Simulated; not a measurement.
Input

```
crystal:
  periodic: [false, false, false]
  atoms:
    - {symbol: F, position_ang: [-0.433502, 1.551466, 1.752570]}
    - {symbol: C, position_ang: [-0.196408, 0.702586, 0.786851]}
    - {symbol: C, position_ang: [0.742705, -0.249085, 0.649908]}
    - {symbol: Si, position_ang: [-0.102300, -0.513889, -0.942303]}
    - {symbol: O, position_ang: [-1.035189, 0.785766, -0.263916]}
    - {symbol: H, position_ang: [1.530625, -0.532563, 1.323245]}
    - {symbol: H, position_ang: [0.535151, -0.092161, -2.209383]}
    - {symbol: H, position_ang: [-0.948983, -1.709119, -1.152571]}
basis:
  gaussian: {orbitals: def2-TZVPP}
hamiltonian: {xc: pbe0, dispersion: d4}
output: {orbitals: {seedname: orbitals}}
```

Launched as:

```sh
dft run in.yaml --threads 2 --pin off --events-out ev --progress --plain --max-ram 4352MiB
```

Geometry: PBE0-D4/def2-TZVP.

These are results of RKS PBE0-D4/def2-TZVPP, not measurements.

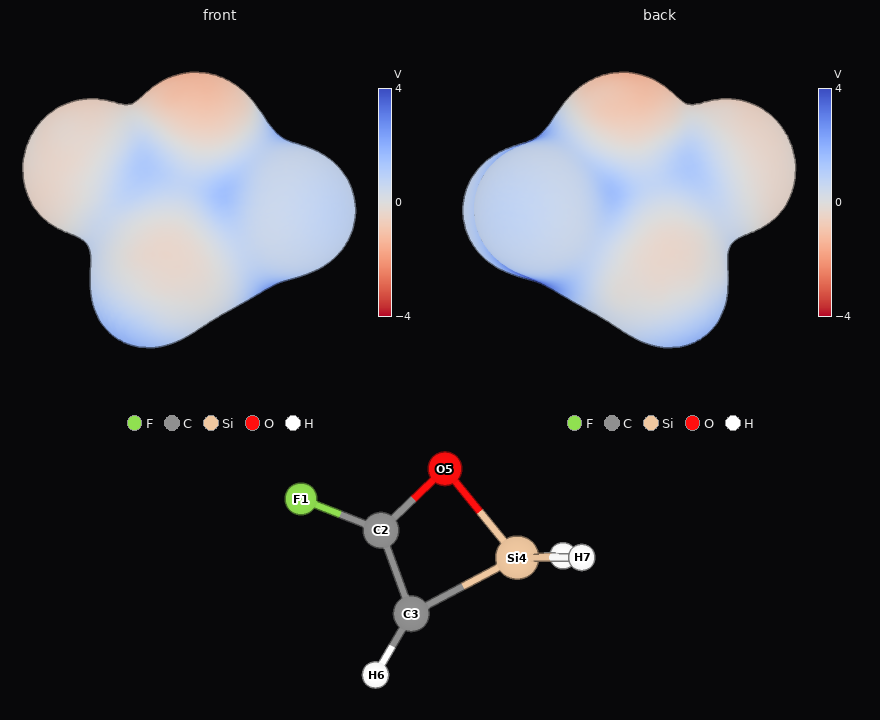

C₂H₃FOSi. The electrostatic potential painted on the density surface at 0.004 e/bohr³, seen from the front and from behind; red is negative and blue positive. The bare structure is drawn below in the same view.

Where is the surface potential most negative and most positive?

Answer. The most negative region (about −1.3 V) lies over O5, the most positive (about +3.2 V) over Si4. O5 is a likely acceptor of a hydrogen bond.

The PBE0-D4/def2-TZVPP single point behind this (8 atoms in its input) needed 3.1 s of wall time on 2 threads of Arm Neoverse V2. The host was shared with other jobs. The program was a development build.
